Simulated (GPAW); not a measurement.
Two runs on MgBr2 (2H monolayer).

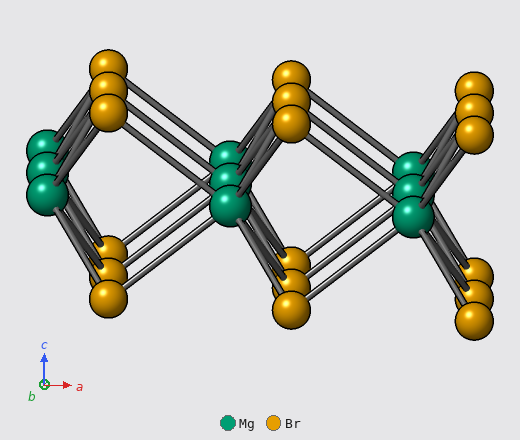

The structure (magnesium teal, bromine orange). 3×3×1 cells are drawn.

The cell holds 3 atoms: 1 Mg and 2 Br. Its edges and angles: a = 3.776 Å, b = 3.776 Å, c = 14.300 Å, α = 90.0°, β = 90.0°, γ = 120.0°. Vacuum lies along c.

```xyz
3
Lattice="3.7760 0.0000 0.0000 -1.8880 3.2701 0.0000 0.0000 0.0000 14.3000" Properties=species:S:1:pos:R:3
Mg    0.0000    2.1801    7.1500
Br    1.8880    1.0900    8.8224
Br    1.8880    1.0900    5.4776
```

The structure was relaxed with PBE. The runs that relaxed it are not among those shown.

The first (GPAW, one-shot HSE06 on PBE, PAW, 9×9×1 mesh, static) moved the gap on the mesh from 3.76 eV to 4.85 eV.

Question: What gap does the second give (GPAW, G0W0 on PBE, extrapolated in the cutoff, PAW, 9×9×1 mesh, screening to 80 eV, full frequency, Hilbert transform)?

6.57 eV, that is +1.72 eV from the first. The hybrid holds a fixed share of exchange, while G0W0 computes the screening of this system.

These stock PAW sets were not made for GW; the filled d or f shell of Br lies in the frozen core, which bears on start and correction.

In the G0W0, extrapolated in the cutoff run levels were corrected at 1 k point alone, so a gap called «on the mesh» is the least over those, and an edge elsewhere would be missed.

Wall times in the study that this comes from, which may hold more runs than are used here (GPAW, MgBr2, 3 atoms, k-mesh 9×9×1, cutoff 450 eV), all on 8 MPI ranks of Arm Neoverse V2, shared host:

| run | level | bands | screening cutoff | frequencies | wall time |
| --- | --- | --- | --- | --- | --- |
| SCF | PBE | – | – | – | 5.5 s |
| states at fixed density | PBE | 296 | – | – | 1.7 min |
| hybrid levels | HSE06 on PBE | – | – | – | 3 s |
| G0W0 | PBE | – | 80 eV | full frequency | 5.6 min |

Each time is that of one step. Some steps read the files of earlier runs, which need not all be listed here.

[Paths, hosts, dates, memory and timing lines, banners, echoed tables and standing remarks are left out of the program output.]

[Logs are printed without paths, hosts, clocks, repeated set-up lines and the standing remarks that a program may print on its own settings, such as how far it seeks lower states.]

[Runs of the session that timed out or met a known fault of the program may be left out.]

[Hosts, paths, dates, database ids (printed as entryN), source tags and the programs' standing remarks are cut or masked in the printed files.]
